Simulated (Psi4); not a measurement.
# A workflow on SnH3Cl (SMILES [Cl][SnH3])

Aim: a geometry optimisation (r2SCAN-3c/def2-mTZVPP), then the harmonic vibrations of SnH3Cl. 

The results are computed with Psi4 1.11.

## 1. Starting point

The species is SnH3Cl (5 atoms), meant as a singlet with charge 0. SMILES: `[Cl][SnH3]`. All atoms were displaced at random from a relaxed shape. The run starts from this shape.

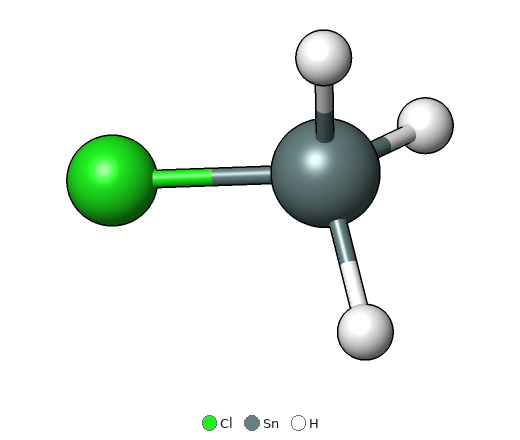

The structure, seen from a chosen angle (chlorine green, tin teal, hydrogen white).

## 2. A structure relaxation at r2SCAN-3c/def2-mTZVPP (density fitting, core potential) (run 1)

run.py

```python
import psi4

psi4.set_memory(1600000000)
psi4.set_num_threads(1)
psi4.set_output_file('psi4.out', False)

mol = psi4.geometry("""
0 1
Cl
Sn 1 2.357801
H 2 1.832032 1 106.75332
H 2 1.792615 3 112.03767 1 112.84829
H 2 1.692388 4 110.09543 3 -124.8796
""")

psi4.set_options({
    'geom_maxiter': 60,
})

e, wfn = psi4.optimize('R2SCAN-3C', return_wfn=True)
print('E =', round(e, 9))
print(mol.to_string(dtype='xyz', units='Angstrom'))
```

The run is started by

```
$ python run.py
```

psi4.out:

```text
Psi4 1.11 release

gradient() will perform analytic gradient computation.

   => Loading Basis Set <=

    Name: DEF2-MTZVPP
    Role: ORBITAL
    Keyword: BASIS

    !!!  WARNING: ECP capability is in beta. Please check occupations closely.  !!!

   => R2SCAN3C: Empirical Dispersion <=

        a1 =       0.420000
        a2 =       5.650000
       alp =      16.000000
        s6 =       1.000000
        s8 =       0.000000
        s9 =       2.000000
        ga =       2.000000
        gc =       1.000000
        wf =       6.000000

         ---------------------------------------------------------
                                   SCF
                              RKS Reference
                        1 Threads,   1525 MiB Core
         ---------------------------------------------------------

  ==> Geometry <==

    Molecular point group: c1
    Full point group: C1

    Geometry (in Angstrom), charge = 0, multiplicity = 1:

       Center              X                  Y                   Z               Mass
    ------------   -----------------  -----------------  -----------------  -----------------
         CL           0.001366075617     0.000501551500    -1.845802816025    34.968852682000
         SN           0.001366075617     0.000501551500     0.511998183975   119.902201630000
         H            0.001366075617    -1.753769226791     1.040084621464     1.007825032230
         H           -1.529897045057     0.830550938082     0.935931916207     1.007825032230
         H            1.318608051980     0.846145575635     1.155377467676     1.007825032230

  Running in c1 symmetry.

  Rotational constants: A =      1.95382  B =      0.10673  C =      0.10638 [cm^-1]
  Rotational constants: A =  58574.11252  B =   3199.70983  C =   3189.32568 [MHz]
  Nuclear repulsion =  112.272434414568693

  Charge       = 0
  Multiplicity = 1
  Electrons    = 42
  Nalpha       = 21
  Nbeta        = 21

  ==> Algorithm <==

  SCF Algorithm Type is DF.
  DIIS enabled.
  MOM disabled.
  Fractional occupation disabled.
  Guess Type is SAD.
  Energy threshold   = 1.00e-08
  Density threshold  = 1.00e-08
  Integral threshold = 1.00e-12

  ==> Primary Basis <==

  Basis Set: DEF2-MTZVPP
    Blend: DEF2-MTZVPP
    Number of shells: 34
    Number of basis functions: 78
    Number of Cartesian functions: 83
    Spherical Harmonics?: true
    Max angular momentum: 2

  Core potential: DEF2-MTZVPP
    Number of shells: 4
    Number of ECP primitives: 18
    Number of ECP core electrons: 28
    Max angular momentum: 3

  ==> DFT Potential <==

   => LibXC <=

    Version 7.1.2

   => Composite Functional: R2SCAN3C <=

    Deriv               =              1
    GGA                 =           TRUE
    Meta                =           TRUE

    Exchange Hybrid     =          FALSE
    MP2 Hybrid          =          FALSE

   => Exchange Functionals <=

    1.0000   XC_MGGA_X_R2SCAN

   => Correlation Functionals <=

    1.0000   XC_MGGA_C_R2SCAN

   => LibXC Density Thresholds  <==

    XC_MGGA_C_R2SCAN:  1.00E-15
    XC_MGGA_X_R2SCAN:  1.00E-11

   => Molecular Quadrature <=

    Radial Scheme          =       TREUTLER
    Pruning Scheme         =           NONE
    Nuclear Scheme         =       TREUTLER

    Blocking Scheme        =         OCTREE
    BS radius alpha        =              1
    Pruning alpha          =              1
    Radial Points          =             75
    Spherical Points       =            302
    Total Points           =         109158
    Total Blocks           =            897
    Max Points             =            255
    Max Functions          =             78
    Weights Tolerance      =       1.00E-15

   => Loading Basis Set <=

    Name: (DEF2-MTZVPP AUX)
    Role: JKFIT
    Keyword: DF_BASIS_SCF

  ==> Integral Setup <==

  DFHelper Memory: AOs need 0.021 GiB; user supplied 0.644 GiB.
  SCF_SUBTYPE=INCORE selected. In-core MEM_DF algorithm will be used.
  Using in-core AOs.

  ==> MemDFJK: Density-Fitted J/K Matrices <==

    J tasked:                   Yes
    K tasked:                    No
    wK tasked:                   No
    Memory [MiB]:               659
    Algorithm:                 Core
    Schwarz Cutoff:           1E-12
    Mask sparsity (%):       2.0053
    Fitting Condition:        1E-10

   => Auxiliary Basis Set <=

  Basis Set: (DEF2-MTZVPP AUX)
    Blend: DEF2-UNIVERSAL-JKFIT
    Number of shells: 102
    Number of basis functions: 400
    Number of Cartesian functions: 524
    Spherical Harmonics?: true
    Max angular momentum: 5

  Cached 100.0% of DFT collocation blocks in 0.473 [GiB].

  Minimum eigenvalue in the overlap matrix is 4.2734749988E-03.
  Reciprocal condition number of the overlap matrix is 1.1011016195E-03.
    Using symmetric orthogonalization.

  ==> Pre-Iterations <==

  SCF Guess: Superposition of Atomic Densities via on-the-fly atomic UHF (no occupation information).

   -------------------------
    Irrep   Nso     Nmo
   -------------------------
     A         78      78
   -------------------------
    Total      78      78
   -------------------------

  ==> Iterations <==

                           Total Energy        Delta E     RMS |[F,P]|

[... 2 lines left out ...]
   @DF-RKS iter   2:  -676.05485757940562    8.94728e-02   1.14535e-02 ADIIS/DIIS
[... 4 lines left out ...]
   @DF-RKS iter   7:  -676.36660307224815   -1.73699e-07   1.57549e-06 DIIS
[... 4 lines left out ...]
  Energy and wave function converged.
[... 39 lines left out ...]
    Two-Electron Energy =                 496.1902217083994060
[... 18 lines left out ...]
 Dipole X            :          0.3964931           -0.2960180            0.1004751
[... 131 lines left out ...]
	Measures of convergence in internal coordinates in au.
[... 146 lines left out ...]
                           Total Energy        Delta E     RMS |[F,P]|
[... 5 lines left out ...]
   @DF-RKS iter   4:  -676.37235780238120   -3.15960e-05   1.86666e-05 DIIS
[... 4 lines left out ...]
   @DF-RKS iter   9:  -676.37235947682279   -1.27329e-11   9.26677e-09 DIIS
[... 18 lines left out ...]
    One-Electron Energy =               -1240.1331349756292184
[... 4 lines left out ...]
    Total Energy =                       -676.3723594768227940
[... 107 lines left out ...]
	                                 ==> Convergence Check <==
[... 109 lines left out ...]
                           Total Energy        Delta E     RMS |[F,P]|
[... 5 lines left out ...]
   @DF-RKS iter   4:  -676.37285693842125   -9.79091e-07   4.09446e-06 DIIS
[... 4 lines left out ...]
   @DF-RKS iter   9:  -676.37285701210033   -1.47793e-12   1.50311e-09 DIIS
[... 18 lines left out ...]
    One-Electron Energy =               -1239.4398266532284651
[... 4 lines left out ...]
    Total Energy =                       -676.3728570121003258
[... 107 lines left out ...]
	                                 ==> Convergence Check <==
[... 115 lines left out ...]
                           Total Energy        Delta E     RMS |[F,P]|
[... 5 lines left out ...]
   @DF-RKS iter   4:  -676.37304414183768   -1.71872e-07   1.56304e-06 DIIS
[... 4 lines left out ...]
  Energy and wave function converged.
[... 18 lines left out ...]
    Two-Electron Energy =                 497.2959582676488708
[... 18 lines left out ...]
 Dipole X            :          0.0421572           -0.0327863            0.0093708
[... 94 lines left out ...]
	Measures of convergence in internal coordinates in au.
[... 98 lines left out ...]
   @DF-RKS iter   0:  -676.37139033055757   -6.76371e+02   1.46293e-04
[... 4 lines left out ...]
   @DF-RKS iter   5:  -676.37307952074650   -1.28728e-09   2.57293e-07 DIIS
[... 10 lines left out ...]
    Final Occupation by Irrep:
[... 12 lines left out ...]
    DFT Exchange-Correlation Energy =     -47.4578406371891788
[... 18 lines left out ...]
 Dipole Y            :          0.0091473           -0.0065985            0.0025488
[... 98 lines left out ...]
	   Step    Total Energy     Delta E     Max Force     RMS Force      Max Disp      RMS Disp
[... 105 lines left out ...]
   @DF-RKS iter   1:  -676.37308288571217    2.88899e-04   1.02820e-05 DIIS
[... 4 lines left out ...]
   @DF-RKS iter   6:  -676.37308351202535   -1.33014e-11   1.22875e-08 DIIS
[... 18 lines left out ...]
    Nuclear Repulsion Energy =            113.2059573164247439
[... 4 lines left out ...]
    VV10 Nonlocal Energy =                  0.0000000000000000
[... 60 lines left out ...]
    Weights Tolerance      =       1.00E-15
[... 126 lines left out ...]
    Weights Tolerance      =       1.00E-15
[... 30 lines left out ...]
   @DF-RKS iter   3:  -676.37308535658553   -5.37572e-08   5.29165e-07 DIIS
[... 10 lines left out ...]
    Final Occupation by Irrep:
[... 12 lines left out ...]
    DFT Exchange-Correlation Energy =     -47.4580995982323373
[... 18 lines left out ...]
 Dipole Y            :          0.0013467           -0.0010250            0.0003217
[... 98 lines left out ...]
	   Step    Total Energy     Delta E     Max Force     RMS Force      Max Disp      RMS Disp
[... 105 lines left out ...]
   @DF-RKS iter   1:  -676.37308674703297   -4.33328e-05   1.19867e-06 DIIS
[... 4 lines left out ...]
  Energy and wave function converged.
[... 19 lines left out ...]
    Virtual:

      22A     -0.053132    23A     -0.004136    24A      0.029803
      25A      0.029858    26A      0.104518    27A      0.104539
      28A      0.120163    29A      0.156318    30A      0.156332
[... 15 lines of this table left out ...]
      76A     36.887708    77A     36.887729    78A    113.498795

    Final Occupation by Irrep:
              A
    DOCC [    21 ]
    NA   [    21 ]
    NB   [    21 ]

  @DF-RKS Final Energy:  -676.37308675445638

   => Energetics <=

    Nuclear Repulsion Energy =            113.1979091481549915
    One-Electron Energy =               -1239.3529910154411482
    Two-Electron Energy =                 497.2373724069375385
    DFT Exchange-Correlation Energy =     -47.4580738027618452
    Empirical Dispersion Energy =           0.0026965086540505
    VV10 Nonlocal Energy =                  0.0000000000000000
    Total Energy =                       -676.3730867544563807

Computation Completed

Properties will be evaluated at   0.000000,   0.000000,   0.000000 [a0]

Properties computed using the SCF density matrix

 Multipole Moments:

 ------------------------------------------------------------------------------------
     Multipole            Electronic (a.u.)      Nuclear  (a.u.)        Total (a.u.)
 ------------------------------------------------------------------------------------

 L = 1.  Multiply by 2.5417464519 to convert [e a0] to [Debye]
 Dipole X            :         -0.0002338            0.0001896           -0.0000442
 Dipole Y            :          0.0005212           -0.0004040            0.0001172
 Dipole Z            :         33.4705850          -32.4133701            1.0572149
 Magnitude           :                                                    1.0572149

 ------------------------------------------------------------------------------------

	total time  =          6 seconds =       0.10 minutes

         ------------------------------------------------------------
                                   SCF GRAD
         ------------------------------------------------------------

  ==> Geometry <==

    Molecular point group: c1
    Full point group: C1

    Geometry (in Angstrom), charge = 0, multiplicity = 1:

       Center              X                  Y                   Z               Mass
    ------------   -----------------  -----------------  -----------------  -----------------
         CL          -0.000000875091     0.000001864344    -1.847065599234    34.968852682000
         SN          -0.000000875091     0.000001864344     0.513972695620   119.902201630000
         H           -0.000000875091    -1.634434917579     0.980184306092     1.007825032230
         H           -1.415575763957     0.817042736809     0.980217212482     1.007825032230
         H            1.415711112976     0.817105689697     0.979897597125     1.007825032230

  Nuclear repulsion =  113.197909148154991

   => Molecular Quadrature <=

    Radial Scheme          =       TREUTLER
    Pruning Scheme         =           NONE
    Nuclear Scheme         =       TREUTLER

    Blocking Scheme        =         OCTREE
    BS radius alpha        =              1
    Pruning alpha          =              1
    Radial Points          =             75
    Spherical Points       =            302
    Total Points           =         109034
    Total Blocks           =            881
    Max Points             =            256
    Max Functions          =             78
    Weights Tolerance      =       1.00E-15

  -Total Gradient:
     Atom            X                  Y                   Z
    ------   -----------------  -----------------  -----------------
       1        0.000004917781    -0.000004993995     0.000184410127
       2       -0.000023815330     0.000005959721     0.000154817154
       3        0.000001361536     0.000021690151     0.000181306875
       4        0.000002780561     0.000007006230     0.000191612004
       5        0.000013914888     0.000009021258     0.000161322284

	total time  =          2 seconds =       0.03 minutes

    			-----------------------------------------

    			 OPTKING 3.0: for geometry optimizations

    			        with contributions from

    			-----------------------------------------

	                            ===> Fragment 1 <==

	 Z (Atomic Numbers)          Masses                          Geom
	      17.000000            34.968853         -0.00000165  0.00000352 -3.49044812
	      50.000000            119.902202        -0.00000165  0.00000352  0.97126763
	       1.000000             1.007825         -0.00000165 -3.08863436  1.85227989
	       1.000000             1.007825         -2.67505050  1.54398701  1.85234208
	       1.000000             1.007825          2.67530628  1.54410597  1.85173809

	 - Coordinate -           - BOHR/RAD -       - ANG/DEG -
	 R(1,2)           =         4.461716           2.361038
	 R(2,3)           =         3.211832           1.699628
	 R(2,4)           =         3.211863           1.699645
[... 18 lines of this table left out ...]
	 O(5,2,3,4)       =        -0.796078         -45.611904

	        --- Internal Coordinate Step in ANG or DEG, aJ/ANG or AJ/DEG ---
	-------------------------------------------------------------------------------
	           Coordinate      Previous         Force          Change          New
	           ----------      --------        ------          ------        ------
	               R(1,2)       2.36104        0.00008        0.00004       2.36108
	               R(2,3)       1.69963        0.00009        0.00003       1.69966
	               R(2,4)       1.69964       -0.00002       -0.00001       1.69964
[... 18 lines of this table left out ...]
	           O(5,2,3,4)     -45.61190       -0.00000        0.00110     -45.61081
	-------------------------------------------------------------------------------

	                                 ==> Convergence Check <==

	Measures of convergence in internal coordinates in au.

	Criteria marked as inactive (o), active & met (*), and active & unmet ( ).

	----------------------------------------------------------------------------------------------
	   Step    Total Energy     Delta E     Max Force     RMS Force      Max Disp      RMS Disp
	----------------------------------------------------------------------------------------------
	  Convergence Criteria     1.00e-06 *    3.00e-04 *             o    1.20e-03 *             o
	----------------------------------------------------------------------------------------------
	     8    -676.37308675   -1.40e-06      1.71e-05 *    8.10e-06 o    3.89e-04 *    1.73e-04 o  ~
	----------------------------------------------------------------------------------------------

Next Geometry in Ang
	Fragment 1 (Ang)

	   Cl  -0.0003268252   0.0000060694  -1.8470621252
	   Sn   0.0000909939  -0.0000297172   0.5140204631
	    H   0.0001717531  -1.6345150885   0.9801660740
	    H  -1.4154996725   0.8171784339   0.9798903468
	    H   1.4156964744   0.8170775400   0.9801914534

    Final optimized geometry and variables:
    Molecular point group: c1
    Full point group: C1

    Geometry (in Angstrom), charge = 0, multiplicity = 1:

    CL
    SN            1    2.361038
    H             2    1.699628      1  105.920427
    H             2    1.699645      3  112.769706      1  115.410326
    H             2    1.699701      4  112.793865      3 -129.181007

[set-up sections that repeat, and orbital energies of the middle runs, are left out above]
```

On the terminal:

```text
Optimizer: Optimization complete!
E = -676.373086754
5
0 1 ClH3Sn
Cl                   -0.000000875091     0.000001864344    -1.847065599234
Sn                   -0.000000875091     0.000001864344     0.513972695620
H                    -0.000000875091    -1.634434917579     0.980184306092
H                    -1.415575763957     0.817042736809     0.980217212482
H                     1.415711112976     0.817105689697     0.979897597125
```

It took 75 s on 1 thread of Intel Xeon Platinum 8259CL at 2.50GHz (Skylake/Cascade Lake), shared host; peak memory 0.79 GiB.

Step by step:

```
step  energy from the first frame kept (eV)  largest force (eV/Å)
   0                                 0.0000                1.6518
   1                                -0.1566                0.3941
   2                                -0.1702                0.2325
   3                                -0.1753                0.0838
   4                                -0.1762                0.0468
   5                                -0.1763                0.0208
   6                                -0.1764                0.0125
   7                                -0.1764                0.0099
```

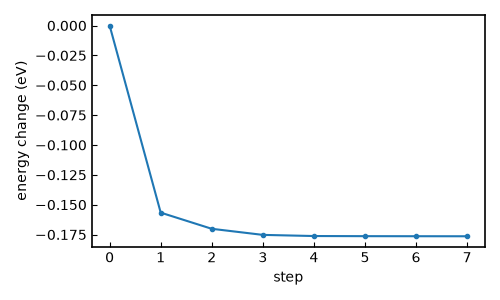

Energy along the run.

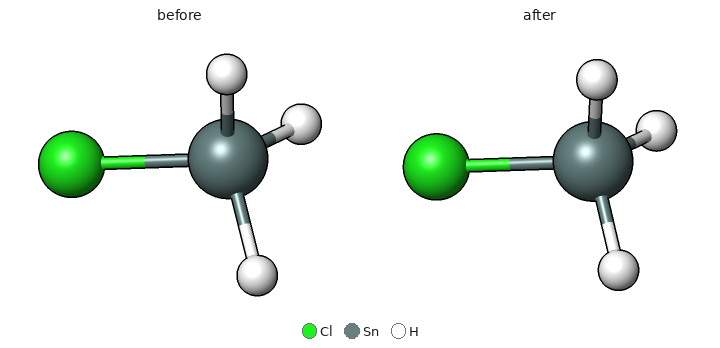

Before and after, at one scale.

After the run. Bond lengths: Cl1–Sn2 2.361 Å, Sn2–H3 1.700 Å, Sn2–H4 1.700 Å, Sn2–H5 1.700 Å. Angles: Cl1–Sn2–H3 105.9°, Cl1–Sn2–H4 105.9°, Cl1–Sn2–H5 105.9°, H3–Sn2–H4 112.8°, H3–Sn2–H5 112.8°, H4–Sn2–H5 112.8°.

## 3. Vibrational wavenumbers at r2SCAN-3c/def2-mTZVPP (density fitting, core potential) (run 2)

input.dat

```
memory 1600 mb

molecule {
  Cl
  Sn 1 2.361038
  H 2 1.699628 1 105.92044
  H 2 1.699644 3 112.76972 1 115.41038
  H 2 1.699701 3 112.77429 4 129.19104
  units angstrom
}

set globals {
  t                          400.0
  rotational_symmetry_number 3
}

result, w = frequency('r2scan-3c', return_wfn=True)
print_variables()
```

The run is started by

```
$ psi4 -n 1 input.dat output.dat
```

output.dat, shortened:

```text
[...]
    !!!  WARNING: ECP capability is in beta. Please check occupations closely.  !!!
[...]
  Running in c1 symmetry.
[...]
  Nuclear repulsion =  113.197927193451292
[...]
  Multiplicity = 1
[...]
  Nalpha       = 21
  Nbeta        = 21
[...]
    Number of basis functions: 78
[...]
   @DF-RKS iter   1:  -676.15840771478668   -9.79146e-01   8.78069e-03 ADIIS/DIIS
[...]
 WARNING: Atomic UHF is not converging! Try casting from a smaller basis or call Rob at CCMST.
   -------------------------
[...]
   @DF-RKS iter  10:  -676.37308639693231   -3.97904e-12   7.57188e-09 DIIS
[...]
  @DF-RKS Final Energy:  -676.37308639693231
   => Energetics <=
    Nuclear Repulsion Energy =            113.1979201258676824
    One-Electron Energy =               -1239.3530163703674134
    Two-Electron Energy =                 497.2373874338242103
    DFT Exchange-Correlation Energy =     -47.4580740960394962
    Empirical Dispersion Energy =           0.0026965097826204
    VV10 Nonlocal Energy =                  0.0000000000000000
    Total Energy =                       -676.3730863969323082
[...]
  -Total Gradient:
     Atom            X                  Y                   Z
    ------   -----------------  -----------------  -----------------
       1        0.000042912851    -0.000004944741     0.000184548466
       2        0.000158657846     0.000005637967     0.000154503242
       3       -0.000004599838     0.000021807079     0.000181190908
       4       -0.000105385826     0.000065650278     0.000260656175
       5       -0.000094739253    -0.000050299808     0.000092901531
[...]
  ==> Harmonic Vibrational Analysis <==
[...]
  Freq [cm^-1]                 360.9154            482.1015            490.6746
[...]
  IR activ [km/mol]            52.7464             12.0146             18.8293
[...]
  Freq [cm^-1]                 704.1860            712.3922            751.8267
[...]
  IR activ [km/mol]            178.3688            68.0652             77.7603
[...]
  Freq [cm^-1]                1945.7538           1956.5046           1965.7529
[...]
  IR activ [km/mol]            44.6331             134.2194            134.7594
[...]
  Total E_0, Enthalpy at 0 [K]                                                         -676.35174008 [Eh]
[...]
  Total H, Enthalpy at  400.00 [K]                                                     -676.34430550 [Eh]
[...]
  Total G, Gibbs energy at  400.00 [K]                                                 -676.38926953 [Eh]
[...]
```

On the terminal:

```text
Warning: used thermodynamics relations inappropriate for low-frequency modes: ['360.9154' '482.1015' '490.6746']
```

It took 4.8 min on 1 thread of Intel Xeon Platinum 8259CL at 2.50GHz (Skylake/Cascade Lake), shared host; peak memory 0.77 GiB.

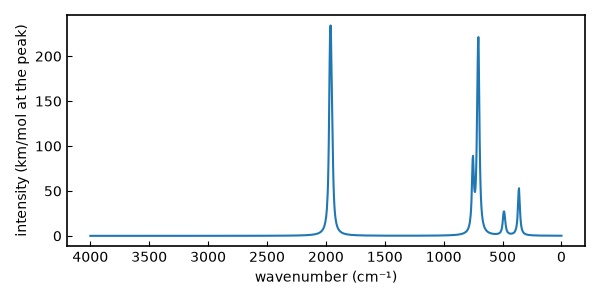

Harmonic infrared spectrum, unscaled, lines broadened by 10 cm⁻¹.

[end of part 1 of 2]
